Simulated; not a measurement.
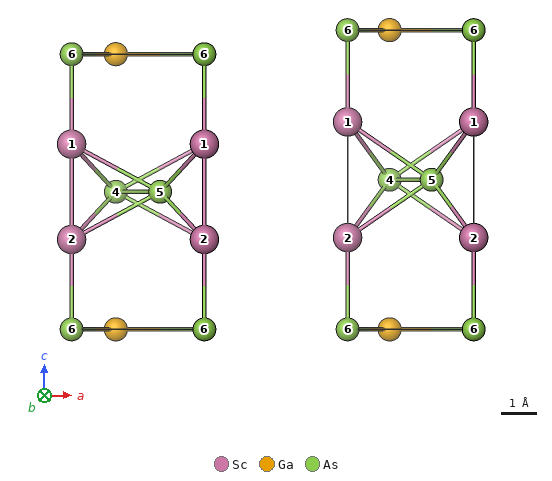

Two geometries of a crystal of Sc$_{2}$GaAs$_{3}$ (a generated structure, set up in P-6m2) (coarse preliminary run), drawn at one scale. One is the start of a relaxation, the other its converged end. A ball-and-stick model of the cell of the calculation, seen along the b axis.

Computed with DFT PBE, scalar-relativistic, plane waves, PAW. (plane-wave cutoff 420 eV; k-point mesh 6 × 6 × 2; occupations gaussian; smearing width 0.1 eV; no spin polarisation; cell and atoms relaxed; force threshold 0.04 eV/Å; at most 70 steps)

Question: Which one is relaxed?

Answer: The left one is the relaxed one. The largest moves relative to the cell, 0.16 Å, are those of Sc atoms. Ga and As stay in place. The volume changes by +2.0 %, with a = b 4.281 → 4.509 Å (+5.3 %), c 8.800 → 8.092 Å (−8.0 %). Among the contacts that change: Sc–Sc 3.401 → 2.803 Å, As–As 2.472 → 2.603 Å, As–Ga 2.472 → 2.603 Å, As–Sc 2.699 → 2.645 Å. New near contacts form, among them: Sc–Sc (3.40 → 2.80 Å). The space group stays P-6m2 (No. 187). The energy falls by 79.9 meV per atom in 4 accepted moves (6 points after the start). Largest force component: 0.57 eV/Å at the start, 0.0079 eV/Å at the end. Pressure: 0.63 GPa at the start and 0.02 GPa at the end. The line search rejected the trial step at point 3 of the run, counted from 0. At 1 point the geometry stayed and the basis and grid were re-selected for the new cell (energy shift of 0.2 meV per atom at most each time).

Run time: the PBE cell relaxation behind this (6 atoms in its input) took 2.3 min of wall time on one thread of Intel Xeon at 2.5 GHz (Skylake/Cascade Lake), with a peak memory of 0.46 GiB. Command: `dft run input.yaml --threads 1 --pin off --max-ram 2560MiB --backend cpu --events-out ev --progress --plain --runs-dir out`. The host was shared, so the time is rough. The program was a development build.
